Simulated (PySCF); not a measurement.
## Electronic structure of C$_{6}$H$_{9}$NSi in real space

```xyz
17

N     3.7411    0.8625   -0.1863
C     2.8463    0.1862    0.0379
C     1.7021   -0.6512    0.2860
C     0.4904   -0.1813   -0.5394
C     0.0598    1.1953   -0.1126
C    -1.1802    1.3792    0.3049
C    -2.1255    0.2137    0.3294
Si   -1.0826   -1.2538   -0.2941
H     1.4678   -0.6157    1.3536
H     1.9650   -1.6793    0.0210
H     0.8033   -0.1446   -1.5887
H     0.7908    1.9906   -0.1508
H    -1.5474    2.3430    0.6272
H    -2.5199    0.0745    1.3377
H    -2.9882    0.4237   -0.3050
H    -1.5538   -1.8372   -1.5509
H    -0.8758   -2.2936    0.7190
```

Geometry: GFN2-xTB.

These are results of CAM-B3LYP/def2-SVPD, SCF density, gas phase (PySCF), not measurements.

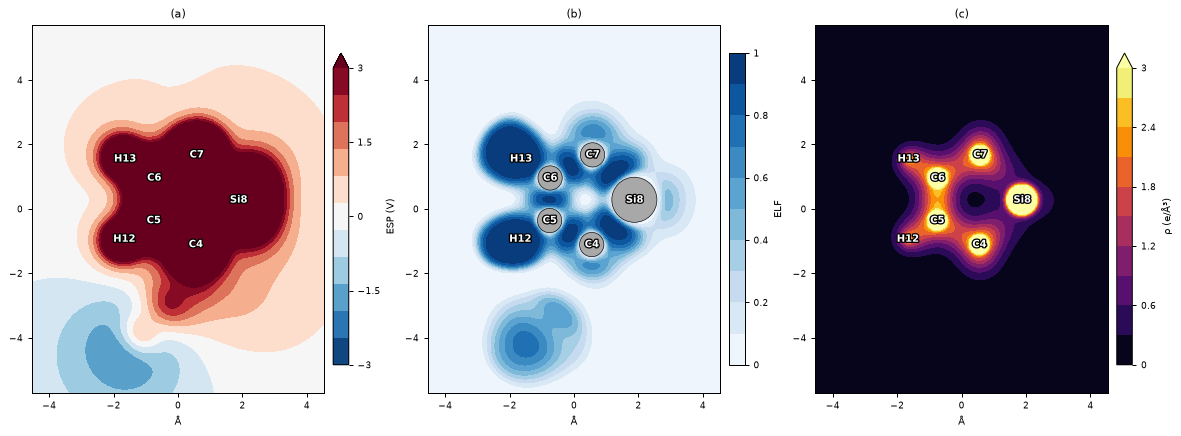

Figure 1. (a) molecular electrostatic potential; (b) electron localisation function; (c) total electron density on the plane of atoms C4, C5 and C6. Grey discs cover the atomic cores in the ELF map.

> What does the map show?

- Atoms in the plane: C, Si and H.
- C–C (1.32 Å): ρ is about 2.4 e/Å³ halfway; the ELF peaks at about 0.95 between the atoms; a short, multiple covalent bond.
- C–Si (1.91 Å): the density is about 0.93 e/Å³ at the midpoint; the ELF peaks at about 0.95 between the atoms; a shared electron pair.
- C–H (1.08 Å): the density is about 2 e/Å³ at the midpoint; the ELF climbs to about 1 towards the hydrogen, as it does in any bond to H (an ordinary covalent bond to hydrogen).
- C–C (1.50 Å): ρ is about 1.7 e/Å³ halfway; the ELF peaks at about 0.95 between the atoms: a covalent bond.
- In this plane, outside the dense part of the molecule, the potential is most negative (−1.9 V) near N1, which lies off the plane.

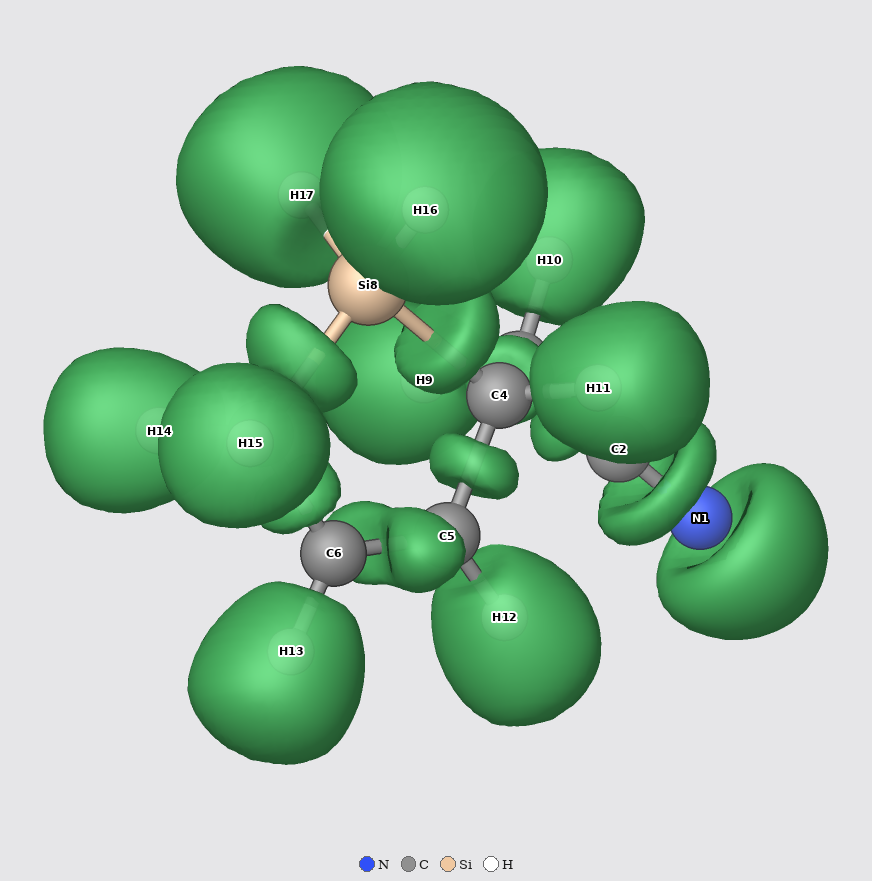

Figure 2. Isosurface of the ELF at 0.8 (green), seen at an oblique angle. Only the valence region is drawn (cores and ρ < 0.01 e/Å³ removed).

> Identify the bonds, lone pairs and shells in this picture.

The surface consists of five regions between bonded C–C atoms (shared pairs), one region between bonded C–N atoms (shared pairs), two regions between bonded C–Si atoms (shared pairs), nine regions around hydrogen nuclei and one lobe on N, pointing away from the bonds (lone pairs).


C–N (1.14 Å): the ELF peaks at about 0.85 between the atoms (a multiple bond).

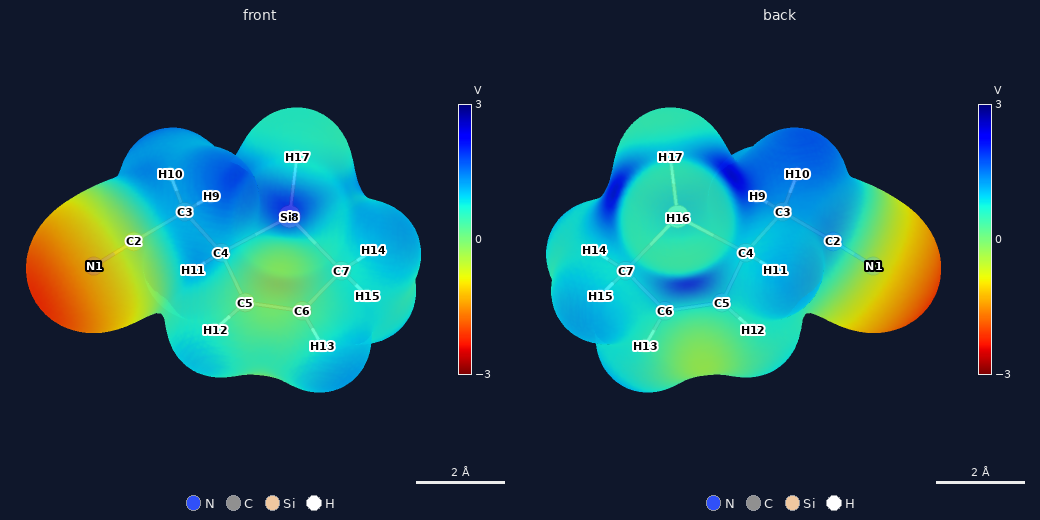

Figure 3. The electrostatic potential painted on the density surface at 0.004 e/bohr³, seen from the front and from behind; red is negative and blue positive.

> Where is the surface potential most negative and most positive?

The most negative region (about −2.2 V, or −51 kcal/mol for a unit charge) lies over N1, the most positive (about +2.4 V, or +55 kcal/mol for a unit charge) over Si8. N1 is a likely acceptor of a hydrogen bond.

The TDDFT CAM-B3LYP/def2-SVPD run behind this (17 atoms in its input) took 85 s on one thread of Arm Neoverse V1, with a peak memory of 1.1 GiB. The host was shared with other jobs, which can slow a run.
